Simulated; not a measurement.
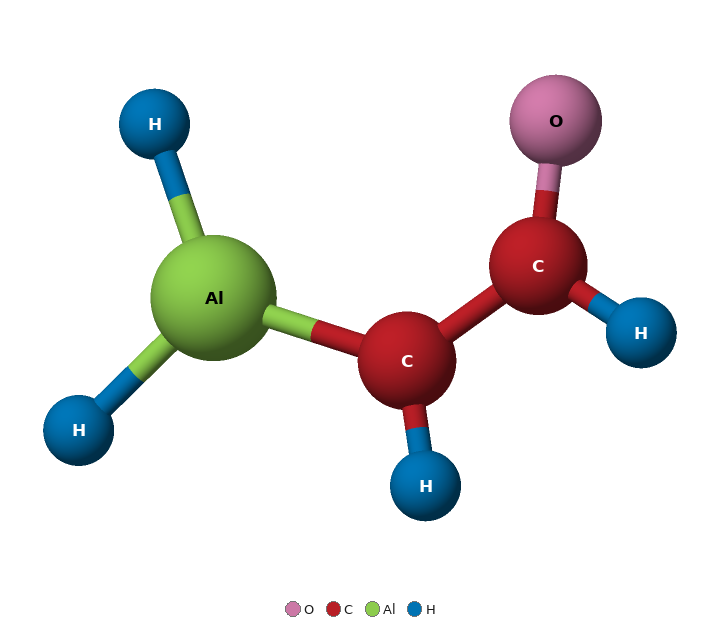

State: charge −1, singlet. Computed geometry: PBE0-D4/def2-TZVPD optimisation. No frequency run is at hand to confirm it as a minimum. Level of theory: RKS r2SCAN-D4/def2-TZVPPD.

Computed properties:

The species is C2H4AlO(-).
- dispersion correction: −3.9 kJ/mol

The r2SCAN-D4/def2-TZVPPD run behind this (8 atoms in its input) took 5.5 s on 2 threads of Arm Neoverse V2. The host was shared, so the time is rough. The program was a development build.
